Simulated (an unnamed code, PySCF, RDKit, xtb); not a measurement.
# C4H8Be: a search for the lowest isomer, part 2 of 3

Task: start from the formula C4H8Be, draw up candidate structures, narrow them down in stages, and characterise the one that lies lowest at 200 K.

xtb, the unnamed code and PySCF; isolated molecules. Earlier steps stand in the parts before.

**6. Ranking at B3LYP/6-31G***

| label | spin | r2SCAN-D4/def2-SVP (kcal/mol) | B3LYP/6-31G*, relaxed (kcal/mol) | time | note |
| --- | --- | --- | --- | --- | --- |
| c536a | singlet | 0.0 | 0.0 | 16 s |  |
| c811a | singlet | 4.1 | 2.8 | 16 s |  |
| c538a | singlet | 4.1 | 3.5 | 23 s |  |
| c612b | singlet | 5.0 | 4.1 | 17 s |  |
| c595b | singlet | 2.9 | 4.2 | 12 s |  |
| c596a | singlet | 5.5 | 5.1 | 52 s | rearranged to [BeH][CH2]/C=C/C |

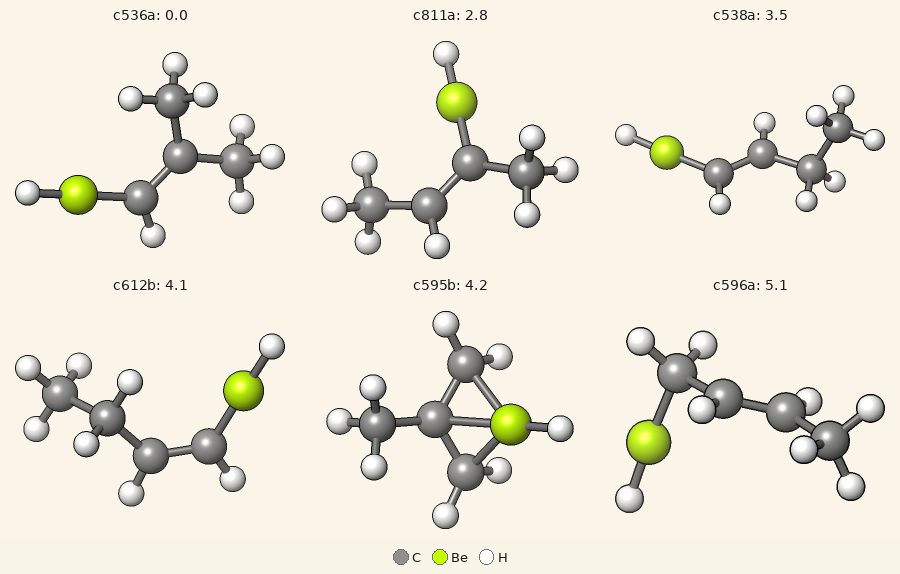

The relaxed structures, with energies at B3LYP/6-31G* in kcal/mol.

**7. Vibrations and thermal terms**

The lowest few in one piece go on as finalists (c595b, c596a drop out). Harmonic vibrations at B3LYP/6-31G* test each finalist and give the zero-point energy and the thermal terms. The first, c536a:

Contents of input.yaml:

```yaml
basis:
  gaussian:
    orbitals: 6-31G_st_-spherical.json
crystal:
  periodic: [false, false, false]
  atoms:
    - {symbol: C, position_ang: [0.482702, -1.237860, -0.808306]}
    - {symbol: C, position_ang: [0.965944, -0.055849, -0.358836]}
    - {symbol: C, position_ang: [0.068686, 1.091780, 0.048285]}
    - {symbol: C, position_ang: [2.441778, 0.237251, -0.218414]}
    - {symbol: Be, position_ang: [-1.126970, -1.611016, -0.981527]}
    - {symbol: H, position_ang: [-2.415423, -1.919243, -1.123814]}
    - {symbol: H, position_ang: [1.255511, -1.972120, -1.064537]}
    - {symbol: H, position_ang: [0.276990, 1.987978, -0.552773]}
    - {symbol: H, position_ang: [0.241111, 1.374965, 1.096097]}
    - {symbol: H, position_ang: [-0.995456, 0.852889, -0.063686]}
    - {symbol: H, position_ang: [3.057139, -0.614914, -0.521174]}
    - {symbol: H, position_ang: [2.694719, 0.494227, 0.820171]}
    - {symbol: H, position_ang: [2.730090, 1.105387, -0.828245]}
total_charge: 0
magnetization:
  spin_polarized: false
  initial_magnetization: 0
hamiltonian:
  xc: {name: B3LYP}
scf:
  lower_state_search: off
phonons: {}
```

The basis set 6-31G* is read from a file made from the Basis Set Exchange's data (not shown).

Command:

```console
$ dft run input.yaml --threads 2 --pin off --max-ram 4350MiB --events-out events.jsonl --progress --plain --runs-dir runs
```

The program printed (excerpt; [...] marks lines left out):

```text
Warning: RAYON_NUM_THREADS=2 ignored (pool sized by the plan → 2); use --threads N
Functional definition: B3LYP
  name "B3LYP"
[...]
1085 factors; integrals over basis functions are off by at most 4.1e-4 eV
[...]
mean field -4679.38192191 eV, -171.9641138313 hartree, gradient 1.4e-6 eV, S^2 0.000000; 0 other end points of the search recorded, 0 dependent functions left out
[...]
Atom 12 at     2.730090     1.105387    -0.828245 Å, force    -0.000175     0.000256     0.000125 eV/Å
Dipole moment:     0.254032     0.191260     0.076506 e Å
Vibrations: 145.22 153.54 174.39 213.35 386.67 453.36 459.34 595.27 610.46 795.61 840.80 920.54 962.47 1028.00 1096.83 1114.11 1167.30 1339.03 1433.90 1446.22 1494.05 1510.74 1514.08 1516.14 1663.46 2164.47 3021.73 3028.09 3068.58 3070.34 3075.00 3100.29 3130.51 cm⁻¹, zero-point energy 2.894653 eV
Checks for a lower state left out: stability, starts, cluster_reference, orbital_swaps, neighbouring_geometries, increment
```

It took 1.8 min on 2 threads of Arm Neoverse V2, shared host.

**8. Thermal terms of the finalists**

At 200 K and 1 atm, ideal gas, rigid rotor and harmonic oscillator:

| label | SMILES | spin | point group | lowest mode (cm⁻¹) | zero-point (kcal/mol) | G − E (kcal/mol) |
| --- | --- | --- | --- | --- | --- | --- |
| c536a | [BeH][CH]=C(C)C | singlet | Cs | 145 | 66.8 | 55.5 |
| c811a | [BeH]/[C](C)=C\C | singlet | Cs | 146 | 66.7 | 55.5 |
| c538a | [BeH][CH][CH][CH2][CH3] ‡ | singlet | C1 | 95 | 67.1 | 55.5 |
| c612b | [BeH]/[CH]=C\CC | singlet | C1 | 80 | 67.2 | 55.6 |

Chiral structures get −RT ln 2 for their mirror image.

‡ marks the bonded skeleton alone, with all bonds drawn single: no Lewis structure was assigned that passes a check against the bond lengths.

**9. Energies at the top level**

Single points at CCSD(T)/def2-SVP + MP2/def2-TZVPP - MP2/def2-SVP on the refined geometries decide the order.

c536a, CCSD(T)/def2-SVP:

input.yaml, as its differences from that of step 7:

```diff
@@ -1,4 +1 @@
-basis:
-  gaussian:
-    orbitals: 6-31G_st_-spherical.json
 crystal:
@@ -19,10 +16,4 @@
     - {symbol: H, position_ang: [2.730090, 1.105387, -0.828245]}
-total_charge: 0
-magnetization:
-  spin_polarized: false
-  initial_magnetization: 0
-hamiltonian:
-  xc: {name: B3LYP}
-scf:
-  lower_state_search: off
-phonons: {}
+basis:
+  gaussian: {orbitals: def2-SVP}
+correlation: {method: ccsd_t, frozen_orbitals: {Be: 0, C: 1, H: 0}}
```

Command:

```console
$ dft run input.yaml --threads 2 --pin off --max-ram 4350MiB --events-out events.jsonl --progress --plain --runs-dir runs
```

The program printed (excerpt; [...] marks lines left out):

```text
Warning: RAYON_NUM_THREADS=2 ignored (pool sized by the plan → 2); use --threads N
Functional definition: HF
  name "HF"
[...]
1129 factors; integrals over basis functions are off by at most 1.5e-3 eV
[...]
mean field -4642.59889469 eV, -170.6123625135 hartree, gradient 1.5e-6 eV, S^2 0.000000; 0 other end points of the search recorded, 0 dependent functions left out
4 core orbitals not correlated: weight in the atoms' cores, before any rotation towards them, 1.000 or more for the frozen orbitals, at most 0.000 for the correlated occupied ones
reference -4642.59889469 eV, -170.6123625135 hartree; 14, 14 occupied and 87, 87 virtual orbitals, 1129 factors
second order -16.02357861 eV of doubles, -0.00000000 eV of singles
cycle   1  -16.97414676 eV  change   -9.5e-1 eV  update   9.0e-2
[...]
cycle   9  -17.55604989 eV  change    8.9e-6 eV  update   1.3e-5
perturbative correction -0.58621600 eV, -0.0215430408 hartree
Total energy: -4660.74116059 eV, -171.2790784877 hartree
```

Wall time 9.6 s (2 threads of Arm Neoverse V2, shared host).

**10. c536a at MP2/def2-TZVPP**

input.yaml, as its differences from that of step 9:

```diff
@@ -1 +1,4 @@
+basis:
+  gaussian:
+    orbitals: def2-TZVPP
 crystal:
@@ -16,4 +19,4 @@
     - {symbol: H, position_ang: [2.730090, 1.105387, -0.828245]}
-basis:
-  gaussian: {orbitals: def2-SVP}
-correlation: {method: ccsd_t, frozen_orbitals: {Be: 0, C: 1, H: 0}}
+correlation:
+  method: mp2
+  frozen_orbitals: {Be: 0, C: 1, H: 0}
```

Command:

```console
$ dft run input.yaml --threads 2 --pin off --max-ram 4350MiB --events-out events.jsonl --progress --plain --runs-dir runs
```

The program printed (excerpt; [...] marks lines left out):

```text
Warning: RAYON_NUM_THREADS=2 ignored (pool sized by the plan → 2); use --threads N
[... 2 set-up lines as earlier in the session ...]
[...]
1523 factors; integrals over basis functions are off by at most 9.8e-4 eV
[...]
mean field -4647.67913295 eV, -170.7990578258 hartree, gradient 1.4e-6 eV, S^2 0.000000; 0 other end points of the search recorded, 0 dependent functions left out
4 core orbitals not correlated: weight in the atoms' cores, before any rotation towards them, 1.000 or more for the frozen orbitals, at most 0.000 for the correlated occupied ones
reference -4647.67913295 eV, -170.7990578258 hartree; 14, 14 occupied and 237, 237 virtual orbitals, 1523 factors
second order -20.38481137 eV of doubles, -0.00000000 eV of singles
Total energy: -4668.06394432 eV, -171.5481858264 hartree
```

Wall time 5.4 s (2 threads of Arm Neoverse V2, shared host); peak memory 0.63 GiB.

**11. c811a at CCSD(T)/def2-SVP**

Contents of input.yaml:

```yaml
crystal:
  periodic: [false, false, false]
  atoms:
    - {symbol: C, position_ang: [0.179588, -0.165353, -0.220813]}
    - {symbol: C, position_ang: [-1.110940, -0.511981, -0.946241]}
    - {symbol: C, position_ang: [1.281638, 0.117072, -0.947922]}
    - {symbol: C, position_ang: [2.641126, 0.480349, -0.412167]}
    - {symbol: Be, position_ang: [0.304684, -0.115809, 1.446314]}
    - {symbol: H, position_ang: [0.403732, -0.076761, 2.774166]}
    - {symbol: H, position_ang: [-1.474674, -1.511624, -0.671293]}
    - {symbol: H, position_ang: [-0.991206, -0.493671, -2.038196]}
    - {symbol: H, position_ang: [-1.919274, 0.187284, -0.691605]}
    - {symbol: H, position_ang: [1.226368, 0.091283, -2.043341]}
    - {symbol: H, position_ang: [2.956757, 1.470329, -0.769282]}
    - {symbol: H, position_ang: [3.405109, -0.232262, -0.752332]}
    - {symbol: H, position_ang: [2.673151, 0.499729, 0.685728]}
basis:
  gaussian:
    orbitals: def2-SVP
correlation:
  method: ccsd_t
  frozen_orbitals: {Be: 0, C: 1, H: 0}
```

Command:

```console
$ dft run input.yaml --threads 2 --pin off --max-ram 4350MiB --events-out events.jsonl --progress --plain --runs-dir runs
```

The program printed (excerpt; [...] marks lines left out):

```text
Warning: RAYON_NUM_THREADS=2 ignored (pool sized by the plan → 2); use --threads N
[... 2 set-up lines as earlier in the session ...]
[...]
1129 factors; integrals over basis functions are off by at most 1.6e-3 eV
[...]
mean field -4642.44305174 eV, -170.6066353904 hartree, gradient 1.2e-6 eV, S^2 0.000000; 0 other end points of the search recorded, 0 dependent functions left out
4 core orbitals not correlated: weight in the atoms' cores, before any rotation towards them, 1.000 or more for the frozen orbitals, at most 0.000 for the correlated occupied ones
reference -4642.44305174 eV, -170.6066353904 hartree; 14, 14 occupied and 87, 87 virtual orbitals, 1129 factors
second order -16.02520846 eV of doubles, -0.00000000 eV of singles
cycle   1  -16.98443925 eV  change   -9.6e-1 eV  update   8.9e-2
[...]
cycle   9  -17.56652782 eV  change    9.0e-6 eV  update   1.2e-5
perturbative correction -0.58507492 eV, -0.0215011068 hartree
Total energy: -4660.59465448 eV, -171.2736944875 hartree
```

Run time: 9.3 s. Hardware: 2 threads of Arm Neoverse V2, shared host.

**12. The ranking**

Energies in kcal/mol from c536a; G adds the thermal terms to the CCSD(T)/def2-SVP + MP2/def2-TZVPP - MP2/def2-SVP energy. The columns left of the relaxed level are at the tight-binding geometries.

| label | SMILES | spin | GFN2-xTB | HF/STO-3G | r2SCAN-D4/def2-SVP | B3LYP/6-31G* | HF/def2-SVP | MP2/def2-SVP | CCSD(T)/def2-SVP + MP2/def2-TZVPP - MP2/def2-SVP | G | share at equilibrium | T1 |
| --- | --- | --- | --- | --- | --- | --- | --- | --- | --- | --- | --- | --- |
| c536a | [BeH][CH]=C(C)C | singlet | 0.0 | 0.0 | 0.0 | 0.0 | 0.0 | 0.0 | 0.0 | 0.0 | 100.0 % | 0.009 |
| c538a | [BeH][CH][CH][CH2][CH3] ‡ | singlet | 5.9 | 2.8 | 4.1 | 3.5 | 2.6 | 3.6 | 3.5 | 3.5 | < 0.1 % | 0.009 |
| c811a | [BeH]/[C](C)=C\C | singlet | 1.5 | 2.9 | 4.1 | 2.8 | 3.6 | 3.6 | 3.6 | 3.6 | < 0.1 % | 0.009 |
| c612b | [BeH]/[CH]=C\CC | singlet | 4.5 | 4.2 | 5.0 | 4.1 | 3.1 | 4.0 | 3.8 | 3.8 | < 0.1 % | 0.009 |

‡ marks the bonded skeleton alone, with all bonds drawn single: no Lewis structure was assigned that passes a check against the bond lengths.

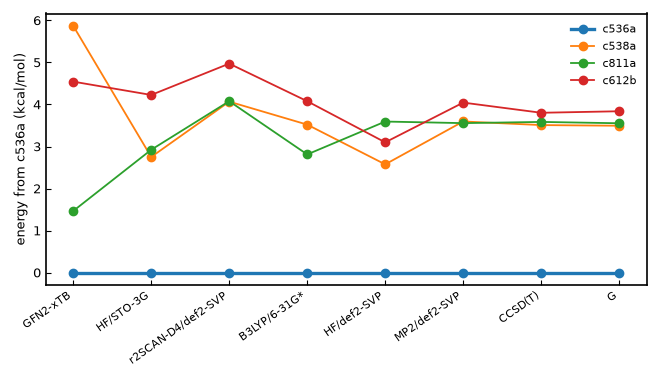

The finalists at each level, measured from c536a.

Lowest found: c536a, `[BeH][CH]=C(C)C`, a singlet of point group Cs. Bond lengths: C1–C2 1.354 Å, C2–C3 1.513 Å, C2–C4 1.511 Å, C1–Be5 1.661 Å, Be5–H6 1.332 Å, C1–H7 1.096 Å, C3–H8 1.099 Å, C3–H9 1.099 Å, C3–H10 1.096 Å, C4–H11 1.094 Å, C4–H12 1.099 Å, C4–H13 1.099 Å. Some angles: C1–C2–C3 122.7°, C1–C2–C4 123.3°, C3–C2–C4 114.0°, C2–C1–Be5 125.2°, C2–C1–H7 114.3°, Be5–C1–H7 120.5°, C2–C3–H8 111.0°, C2–C3–H9 111.0°, C2–C3–H10 112.5°, C2–C4–H11 111.9°.

```xyz
13

C     0.4827   -1.2379   -0.8083
C     0.9659   -0.0558   -0.3588
C     0.0687    1.0918    0.0483
C     2.4418    0.2373   -0.2184
Be   -1.1270   -1.6110   -0.9815
H    -2.4154   -1.9192   -1.1238
H     1.2555   -1.9721   -1.0645
H     0.2770    1.9880   -0.5528
H     0.2411    1.3750    1.0961
H    -0.9955    0.8529   -0.0637
H     3.0571   -0.6149   -0.5212
H     2.6947    0.4942    0.8202
H     2.7301    1.1054   -0.8282
```

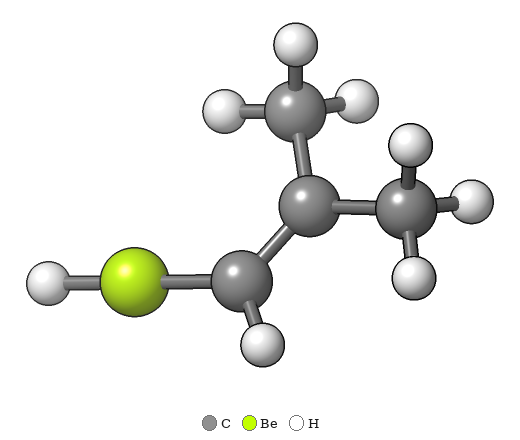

The lowest structure found, seen from a chosen angle (carbon grey, beryllium green, hydrogen white).

**13. Density, orbitals and dipole (PBE0/def2-TZVPD)**

Contents of input.yaml:

```yaml
crystal:
  periodic: [false, false, false]
  atoms:
    - {symbol: C, position_ang: [0.482702, -1.237860, -0.808306]}
    - {symbol: C, position_ang: [0.965944, -0.055849, -0.358836]}
    - {symbol: C, position_ang: [0.068686, 1.091780, 0.048285]}
    - {symbol: C, position_ang: [2.441778, 0.237251, -0.218414]}
    - {symbol: Be, position_ang: [-1.126970, -1.611016, -0.981527]}
    - {symbol: H, position_ang: [-2.415423, -1.919243, -1.123814]}
    - {symbol: H, position_ang: [1.255511, -1.972120, -1.064537]}
    - {symbol: H, position_ang: [0.276990, 1.987978, -0.552773]}
    - {symbol: H, position_ang: [0.241111, 1.374965, 1.096097]}
    - {symbol: H, position_ang: [-0.995456, 0.852889, -0.063686]}
    - {symbol: H, position_ang: [3.057139, -0.614914, -0.521174]}
    - {symbol: H, position_ang: [2.694719, 0.494227, 0.820171]}
    - {symbol: H, position_ang: [2.730090, 1.105387, -0.828245]}
basis:
  gaussian:
    orbitals: def2-TZVPD
magnetization:
  spin_polarized: false
hamiltonian:
  xc: pbe0
output: {forces: true, orbitals: {seedname: orbitals}}
```

Command:

```console
$ dft run input.yaml --threads 2 --pin off --max-ram 4350MiB --events-out events.jsonl --progress --plain --runs-dir runs
```

The program printed (excerpt; [...] marks lines left out):

```text
Warning: RAYON_NUM_THREADS=2 ignored (pool sized by the plan → 2); use --threads N
Functional definition: PBE0
  name "PBE0"
[...]
1261 factors; their error is unknown
[...]
mean field -4674.46902908 eV, -171.7835683499 hartree, gradient 3.7e-5 eV, S^2 0.000000; 0 other end points of the search recorded, 0 dependent functions left out
[...]
reference -4674.46907484 eV, -171.7835700313 hartree; 18, 18 occupied and 224, 224 virtual orbitals, 1261 factors
[...]
Atom 8 at     0.241111     1.374965     1.096097 Å, force     0.008593    -0.054213    -0.116616 eV/Å
Atom 9 at    -0.995456     0.852889    -0.063686 Å, force     0.118255    -0.002335     0.001771 eV/Å
Atom 10 at     3.057139    -0.614914    -0.521174 Å, force    -0.099766     0.075553     0.025819 eV/Å
Atom 11 at     2.694719     0.494227     0.820171 Å, force    -0.065846    -0.026640    -0.109994 eV/Å
Atom 12 at     2.730090     1.105387    -0.828245 Å, force    -0.069463    -0.090830     0.063553 eV/Å
Dipole moment:     0.248900     0.194079     0.077446 e Å
```

It took 7.5 s on 2 threads of Arm Neoverse V2, shared host; peak memory 0.61 GiB.

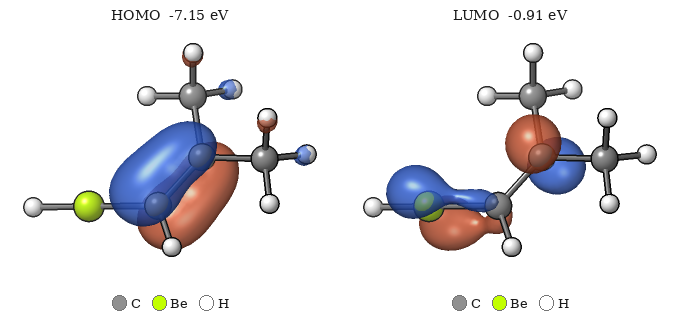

Frontier orbitals of this run, surfaces at ±0.2 Å^-3/2.

**14. Frequencies after a tight-binding relaxation (GFN2-xTB)**

Contents of start.xyz:

```xyz
13
c536a
C      0.482702    -1.237860    -0.808306
C      0.965944    -0.055849    -0.358836
C      0.068686     1.091780     0.048285
C      2.441778     0.237251    -0.218414
Be    -1.126970    -1.611016    -0.981527
H     -2.415423    -1.919243    -1.123814
H      1.255511    -1.972120    -1.064537
H      0.276990     1.987978    -0.552773
H      0.241111     1.374965     1.096097
H     -0.995456     0.852889    -0.063686
H      3.057139    -0.614914    -0.521174
H      2.694719     0.494227     0.820171
H      2.730090     1.105387    -0.828245
```

Command:

```console
$ xtb start.xyz --gfn 2 --ohess tight
```

The program printed (excerpt; [...] marks lines left out):

```text
[...]
         ::                     SUMMARY                     ::
         :::::::::::::::::::::::::::::::::::::::::::::::::::::
         :: total energy             -13.284539213286 Eh    ::
         :: gradient norm              0.000065877909 Eh/a0 ::
         :: HOMO-LUMO gap              3.976568010469 eV    ::
         ::.................................................::
         :: SCC energy               -13.502043183342 Eh    ::
         :: -> isotropic ES           -0.028375973150 Eh    ::
         :: -> anisotropic ES          0.007938411393 Eh    ::
         :: -> anisotropic XC          0.000595293218 Eh    ::
         :: -> dispersion             -0.006732131476 Eh    ::
         :: repulsion energy           0.217503970056 Eh    ::
         :: add. restraining           0.000000000000 Eh    ::
         :: total charge               0.000000000000 e     ::
         :::::::::::::::::::::::::::::::::::::::::::::::::::::
[...]
          | TOTAL ENERGY              -13.284539213284 Eh   |
          | TOTAL ENTHALPY            -13.173518557745 Eh   |
          | TOTAL FREE ENERGY         -13.212372554377 Eh   |
          | GRADIENT NORM               0.000065885653 Eh/α |
[...]
```

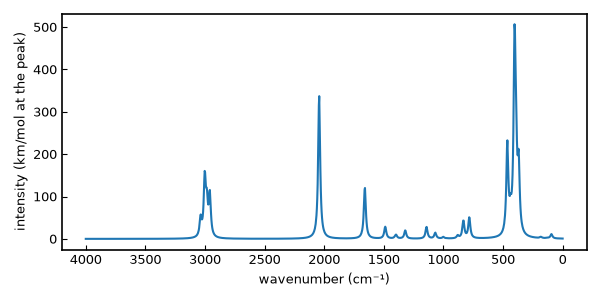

Harmonic infrared spectrum, unscaled, lines broadened by 10 cm⁻¹.

**15. Electronic excitations (TD-PBE0/def2-SVPD)**

An in-house driver calls PySCF's response routines at TD-PBE0/def2-SVPD; it has no typed input.

The program printed:

```text
coarse grid: 10368 points
cycle   1  E = -171.5374644595  dE =  2.143e-01  |g| = 4.254e-01  |ddm| = 6.434e+00
cycle   2  E = -171.5205231671  dE =  1.694e-02  |g| = 4.929e-01  |ddm| = 1.640e+00
cycle   3  E = -171.5883323733  dE = -6.781e-02  |g| = 7.455e-02  |ddm| = 8.754e-01
cycle   4  E = -171.5895437468  dE = -1.211e-03  |g| = 3.521e-02  |ddm| = 1.761e-01
cycle   5  E = -171.5898758976  dE = -3.322e-04  |g| = 6.461e-03  |ddm| = 8.309e-02
cycle   6  E = -171.5898868722  dE = -1.097e-05  |g| = 1.580e-03  |ddm| = 1.243e-02
cycle   7  E = -171.5898875136  dE = -6.414e-07  |g| = 1.249e-04  |ddm| = 3.507e-03
final grid: 98840 points
cycle   8  E = -171.6104834015  dE = -2.742e-05  |g| = 6.912e-03  |ddm| = 9.141e-02
cycle   9  E = -171.6104784032  dE =  4.998e-06  |g| = 8.078e-03  |ddm| = 2.417e-02
cycle  10  E = -171.6104967516  dE = -1.835e-05  |g| = 1.094e-03  |ddm| = 1.405e-02
cycle  11  E = -171.6104970531  dE = -3.015e-07  |g| = 1.813e-04  |ddm| = 2.130e-03
cycle  12  E = -171.6104970607  dE = -7.588e-09  |g| = 7.256e-05  |ddm| = 4.078e-04
cycle  13  E = -171.6104970620  dE = -1.384e-09  |g| = 1.199e-05  |ddm| = 1.449e-04
cycle  14  E = -171.6104970621  dE = -3.729e-11  |g| = 1.214e-06  |ddm| = 4.987e-05
converged SCF energy = -171.6104970621

Static polarisability (au): isotropic 68.818, principal 52.506 65.720 88.228

Singlet excitations
state   eV       nm        f      main configurations
  1   5.5411    223.8   0.00001   H->L+1 0.98
  2   5.5526    223.3   0.28948   H->L 0.96
  3   5.6787    218.3   0.00015   H-1->L 0.98
  4   6.3880    194.1   0.00262   H-1->L+1 0.95
  5   6.6500    186.4   0.00282   H->L+2 0.95
  6   6.9137    179.3   0.07652   H-2->L 0.93
  7   7.4238    167.0   0.00885   H->L+3 0.67, H->L+5 0.29
  8   7.5115    165.1   0.06195   H-2->L+1 0.79, H->L+4 0.17

Triplet excitations (Tamm-Dancoff, eV): 3.6981 5.1821 5.4617
```

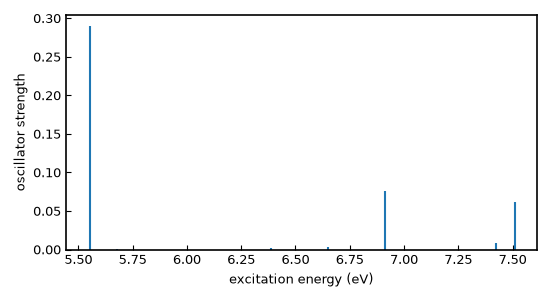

Vertical excitations as sticks.

The roots found:

| excited state | energy (eV) | strength |
| --- | --- | --- |
| 1 | 5.541 | 0.0000 |
| 2 | 5.553 | 0.2895 |
| 3 | 5.679 | 0.0001 |
| 4 | 6.388 | 0.0026 |
| 5 | 6.650 | 0.0028 |
| 6 | 6.914 | 0.0765 |
| 7 | 7.424 | 0.0089 |
| 8 | 7.511 | 0.0619 |

(Part 2 of 3 ends here.)
